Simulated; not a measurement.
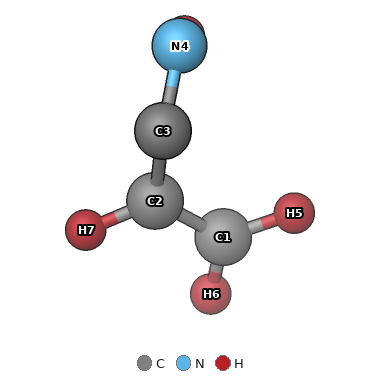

The system is C₃H₄N, charge −1; the picture shows the reference structure. Coordinates scanned: (1) dihedral C1–C2–C3–N4; (2) dihedral H5–C1–C2–C3. Nothing is relaxed (all other coordinates rigid). The scan uses a 15 × 15 grid. Points are written as (first, second). Energies: kcal/mol, counted from the lowest grid point. Energies and slopes of some neighbouring points disagree (a jump in structure or state, or too coarse a mesh). The dihedral twists a double bond; near 90° a spin-restricted reference is unreliable. Method: RHF/def2-SVPD.

Its coordinates:

```xyz
8

C    -0.5063    1.0928   -0.0496
C     0.5588    0.2829    0.0468
C     0.6636   -0.9975    0.7725
N     0.0834   -2.0475    0.3085
H    -1.4597    0.8183    0.3884
H    -0.4415    2.0698   -0.5177
H     1.5001    0.6361   -0.3762
H    -0.3984   -1.8550   -0.5727
```

Range: dihedral C1–C2–C3–N4 from −180 to 156°; dihedral H5–C1–C2–C3 from −180 to 156°.

> Predict the map.

The lowest grid point is at (84°, −180°). Some other grid points that lie below all their computed neighbours, which need not make them true minima: (84°, −12°) (0.6 kcal/mol higher); (−60°, −180°) (0.7 kcal/mol higher); (−180°, −180°) (2.2 kcal/mol higher). The highest grid point, (12°, 84°), lies 97 kcal/mol above the lowest.

```tsv
dihedral H5–C1–C2–C3 ↓, dihedral C1–C2–C3–N4 →	−180	−156	−132	−108	−84	−60	−36	−12	12	36	60	84	108	132	156
156	9	8	8	8	8	8	10	14	14	9	5	5	7	9	10
132	32	30	29	29	29	30	32	35	35	29	24	24	26	30	32
108	67	65	62	61	62	63	66	69	67	60	54	53	56	60	65
84	96	92	85	78	75	77	82	91	97	90	83	80	81	85	91
60	53	53	50	46	43	43	48	54	56	52	49	48	47	48	50
36	22	23	22	19	17	17	21	26	26	22	20	19	19	19	20
12	5	5	5	4	3	3	6	11	10	6	3	3	3	4	4
−12	4	3	3	3	3	3	5	9	9	4	1	1	2	4	4
−36	19	17	16	17	17	17	19	23	23	17	13	13	15	18	19
−60	48	46	44	44	45	46	48	51	49	43	38	37	39	44	47
−84	88	87	82	79	79	81	85	90	85	77	71	69	72	77	84
−108	73	72	67	62	59	59	64	72	75	71	68	66	65	66	70
−132	35	36	34	31	28	28	32	38	39	36	33	32	32	32	33
−156	11	12	12	10	8	8	11	16	16	12	10	9	9	10	10
−180	2	2	2	2	1	1	3	8	8	3	0	0	1	2	2
```

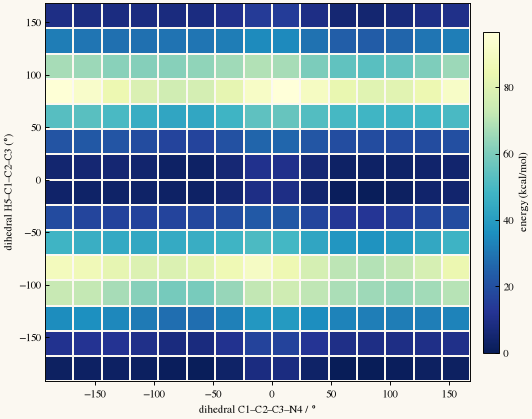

In the figure: one coloured cell a grid point.

Each point was launched as `dft run input.yaml --threads 1 --pin off --max-ram 2560MiB --backend cpu --events-out ev --progress --plain --runs-dir out`. Time for the 225 points that were run: 18 min on 1 thread of Arm Neoverse N1, on a shared host.
